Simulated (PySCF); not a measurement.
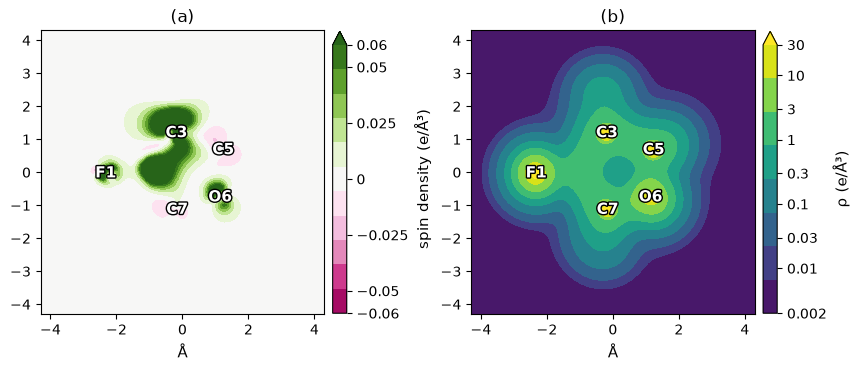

C4H2F4O (charge −1, doublet). (a) spin density (α minus β); (b) electron density on the plane of atoms C3, C5 and O6.

Geometry: GFN2-xTB.

These are results of UKS B3LYP, pcH-1 on C F H O, non-relativistic, mean-field spin-orbit, GIAO (PySCF 2.14.0, density-fitted response routines), not measurements.

```yaml
atoms:
  - { symbol: F, position_ang: [0.8123, 2.3082, -0.0622] }
  - { symbol: C, position_ang: [0.2222, 1.0773, 0.2360] }
  - { symbol: C, position_ang: [-0.9170, 0.6029, -0.5068] }
  - { symbol: F, position_ang: [-2.1918, 1.1251, -0.1385] }
  - { symbol: C, position_ang: [-0.8781, -0.8955, -0.3370] }
  - { symbol: O, position_ang: [0.4289, -1.2126, 0.1652] }
  - { symbol: C, position_ang: [1.1328, -0.0655, 0.3699] }
  - { symbol: F, position_ang: [1.7516, -0.1547, 1.6151] }
  - { symbol: F, position_ang: [2.2784, -0.0782, -0.4572] }
  - { symbol: H, position_ang: [-1.6332, -1.2656, 0.3742] }
  - { symbol: H, position_ang: [-1.0008, -1.4387, -1.2846] }
```

Describe what can be read from this map.

The section cuts through F, C and O sites.
C–O (1.36 Å): ρ at the midpoint is about 2.4 e/Å³, with its minimum of 2.1 e/Å³ about 0.5 Å from C.
C–O (1.44 Å): ρ is about 1.9 e/Å³ halfway, with its minimum of 1.7 e/Å³ about 0.5 Å from C.
C–C (1.51 Å): ρ is about 1.7 e/Å³ halfway.
The unpaired spin (1 electron) lies mostly on C3 (about 0.4), C2 (about 0.3) and F4 (about 0.1), in electrons by Hirshfeld's partition.

Run time: the PySCF run behind this (11 atoms in its input) took 51 s of wall time on one thread of Arm Neoverse V2, with a peak memory of 0.9 GiB. The host was shared, so the time is rough.
